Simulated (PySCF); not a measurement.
# C8H4Cl2O2: what the fields show

```yaml
atoms:
  - { symbol: O, position_ang: [2.4395, -2.2569, 0.0463] }
  - { symbol: C, position_ang: [2.3948, -1.0696, 0.0661] }
  - { symbol: Cl, position_ang: [3.9074, -0.1541, 0.1340] }
  - { symbol: C, position_ang: [1.1815, -0.2379, 0.0385] }
  - { symbol: C, position_ang: [1.1997, 1.1563, 0.0599] }
  - { symbol: C, position_ang: [0.0101, 1.8633, 0.0277] }
  - { symbol: C, position_ang: [-1.1978, 1.1936, -0.0253] }
  - { symbol: C, position_ang: [-1.2287, -0.2052, -0.0460] }
  - { symbol: C, position_ang: [-2.5558, -0.8401, -0.1018] }
  - { symbol: O, position_ang: [-3.6034, -0.2770, -0.1277] }
  - { symbol: Cl, position_ang: [-2.5210, -2.6041, -0.1305] }
  - { symbol: C, position_ang: [-0.0363, -0.9166, -0.0141] }
  - { symbol: H, position_ang: [2.1420, 1.6790, 0.1006] }
  - { symbol: H, position_ang: [0.0265, 2.9420, 0.0434] }
  - { symbol: H, position_ang: [-2.1331, 1.7320, -0.0527] }
  - { symbol: H, position_ang: [-0.0329, -1.9956, -0.0299] }
```

Geometry: GFN2-xTB.

Computed with PySCF, PBE0/pcSseg-1, SCF density, gas phase, non-relativistic.

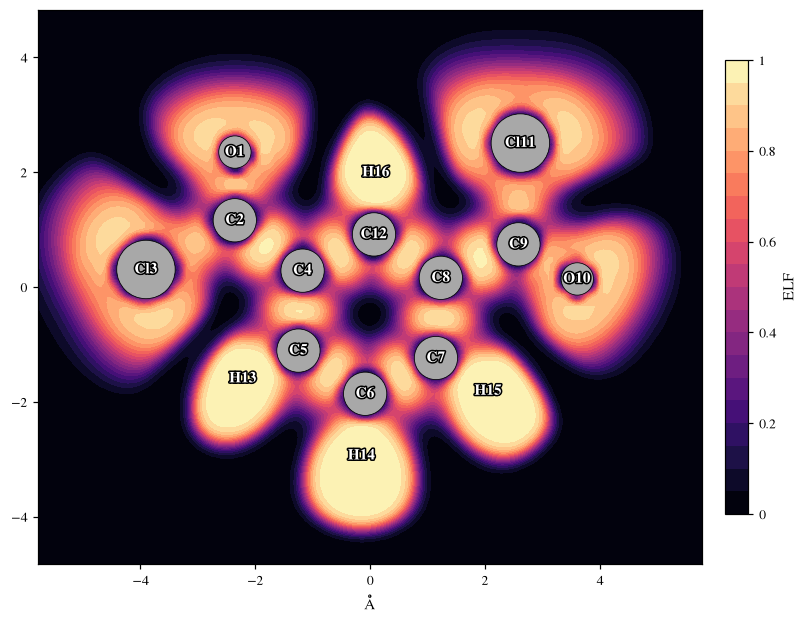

Figure 1. ELF on the molecular plane. Grey discs cover the atomic cores.

### Read the bonding off the picture.

The section cuts through O, C, Cl and H sites. C–O (1.19 Å): the ELF peaks at about 0.85 between the atoms (a short, multiple covalent bond). C–C (1.38 Å): the ELF peaks at about 0.95 between the atoms (localised, covalent bonding). C–Cl (1.76 Å): the ELF peaks at about 0.90 between the atoms; a covalent bond. C–H (1.08 Å): the ELF climbs to about 1 towards the hydrogen, as it does in any bond to H: an ordinary covalent bond to hydrogen. C–C (1.47 Å): the ELF peaks at about 0.95 between the atoms: localised, covalent bonding. The ELF also peaks beside Cl3, O10, O1 and Cl11, away from the bonds: lone-pair regions.

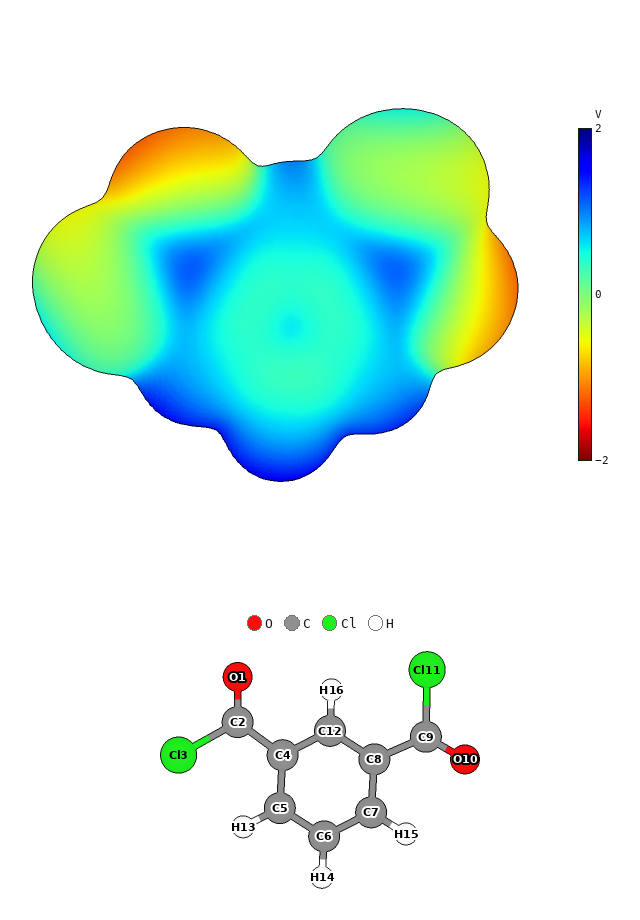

Figure 2. The electrostatic potential painted on the density surface at 0.002 e/bohr³, seen across its widest extent; red is negative and blue positive. The bare structure is drawn below in the same view.

### Describe the electrostatic potential map.

The most negative region (about −1.2 V) lies over O1 and O10, the most positive (about +1.6 V) over H14. Cl3 shows a σ-hole: about +0.6 V at the tip opposite its bond, against about +0.1 V on its flanks. Cl11 shows a σ-hole: about +0.5 V at the tip opposite its bond, against about 0.0 V on its flanks.

### What dipole moment does the calculation give?

Its dipole moment is 3.58 D.

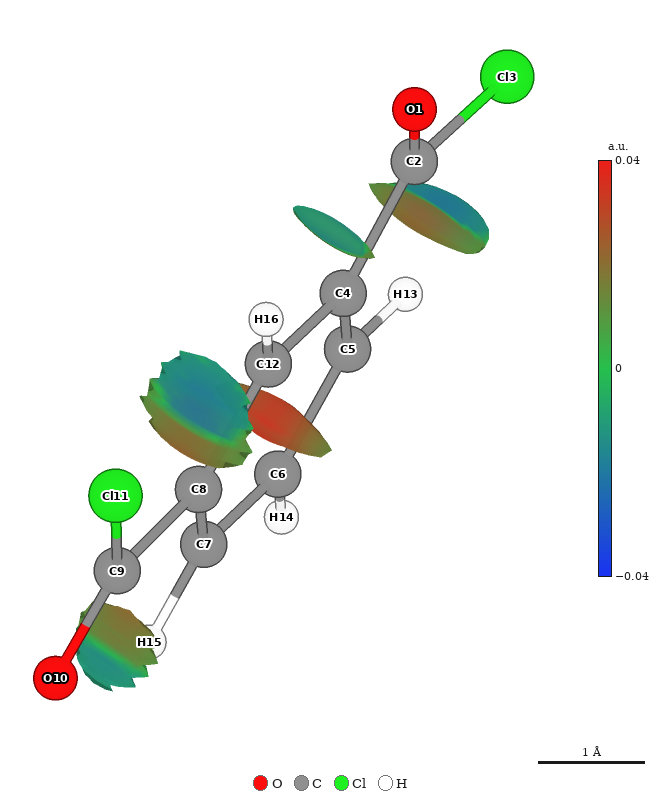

Figure 3. Non-covalent interaction (NCI) plot: the surface where the reduced density gradient is 0.6, for densities under 0.05 a.u., coloured by sign(λ₂)ρ; seen at an oblique angle.

### Which non-covalent interactions does the plot reveal?

Between H15 and C7 on one side and O10 and C9 on the other: a weak contact, attractive (blue-green) on one side and crowded (olive to red) on the other; between H16 and C12 on one side and Cl11 on the other: a weak contact, attractive (blue-green) on one side and crowded (olive to red) on the other; between H16 and C12 on one side and O1 and C2 on the other: a weak contact, attractive (blue-green) on one side and crowded (olive to red) on the other; between H13 and C5 on one side and Cl3 on the other: a weak contact, attractive (blue-green) on one side and crowded (olive to red) on the other; inside the ring or cage of C4, C5, C6, C7, C8 and C12: steric crowding (red).

The PBE0/pcSseg-1 NMR shielding run behind this (16 atoms in its input) took 1.9 min (wall time) on one thread of Intel Xeon Platinum 8259CL, with a peak memory of 1 GiB. The host was shared with other jobs, which can slow a run.
